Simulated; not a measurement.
C3H7LiSn

```yaml
atoms:
  - { symbol: C, position_ang: [-2.8312, 0.3269, -1.0753] }
  - { symbol: C, position_ang: [-1.8823, 1.2835, -1.2376] }
  - { symbol: C, position_ang: [-0.1233, -0.6659, 0.6600] }
  - { symbol: Li, position_ang: [-1.6062, 1.0319, 0.9067] }
  - { symbol: Sn, position_ang: [0.3634, 1.1433, -0.7313] }
  - { symbol: H, position_ang: [-2.5935, -0.6654, -0.6393] }
  - { symbol: H, position_ang: [-3.8800, 0.4460, -1.4111] }
  - { symbol: H, position_ang: [-2.2147, 2.2200, -1.7308] }
  - { symbol: H, position_ang: [-0.1621, 2.2141, 0.7312] }
  - { symbol: H, position_ang: [-0.9939, -0.7453, 1.3683] }
  - { symbol: H, position_ang: [0.7750, -0.8135, 1.2930] }
  - { symbol: H, position_ang: [-0.2214, -1.5561, 0.0053] }
```

Geometry: PBE-D3(BJ)/def2-SVP; core potentials replace the inner electrons of Sn.

Computed with isolated molecule in a Gaussian basis; Kohn-Sham density functional theory, functional PBE0.

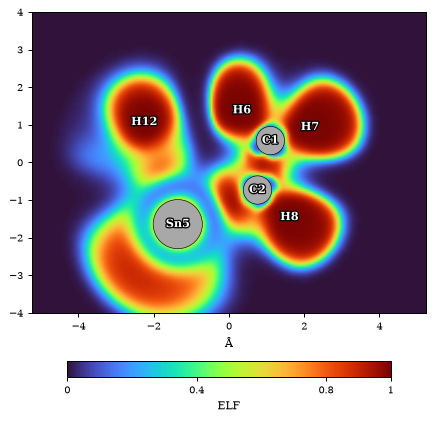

Figure 1. ELF on the plane of atoms C1, C2 and Sn5. Grey discs cover the atomic cores.

Q: Describe what can be read from this map.

A:
- The section cuts through C, Sn and H sites.
- C–C (1.36 Å): the ELF peaks at about 0.95 between the atoms (localised, covalent bonding).
- C–Sn (2.31 Å): the ELF peaks at about 0.95 in the valence shell of C, 0.7 Å from its nucleus, and drops to about 0.20 between the two atoms.
- C–H (1.11 Å): the ELF climbs to about 1 towards the hydrogen, as it does in any bond to H (an ordinary covalent bond to hydrogen).

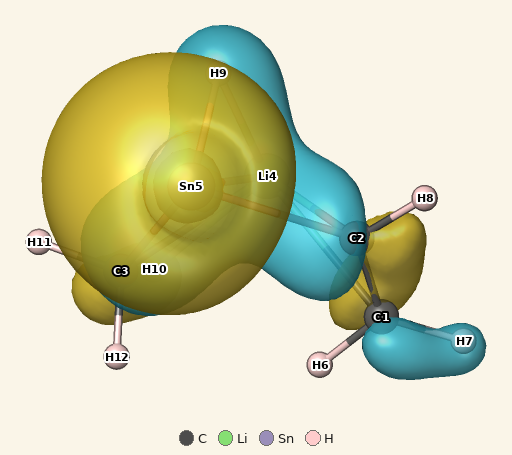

Figure 2. The HOMO at ±0.1 Å⁻³ᐟ² (yellow and cyan are the two phases), seen at a tilt.

Q: What is the character of this orbital?

A: Its weight (Hirshfeld) is mainly on Sn5 (about 65 %), C3 (about 10 %) and C2 (about 10 %). Its energy is −5.93 eV.

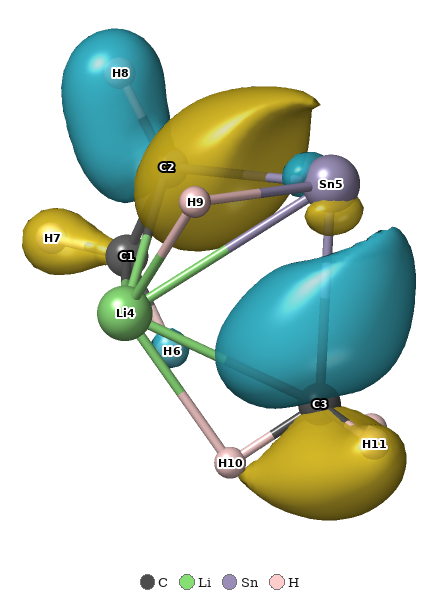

Figure 3. The HOMO−1 at ±0.15 Å⁻³ᐟ² (yellow and cyan are the two phases), seen at an oblique angle.

Q: Describe this orbital and give its energy.

A: By Hirshfeld shares it lies mainly on C3 (about 30 %), Sn5 (about 25 %) and C2 (about 20 %). Its energy is −7.23 eV.

Timing: the run behind this (12 atoms in its input) took 11 s of wall time on 2 threads of Arm Neoverse V1. Launch command: `dft run input.yaml --threads 2 --pin off --max-ram 4350MiB --events-out events.jsonl --progress --plain --runs-dir runs`. The host was shared with other jobs. The program was a development build.
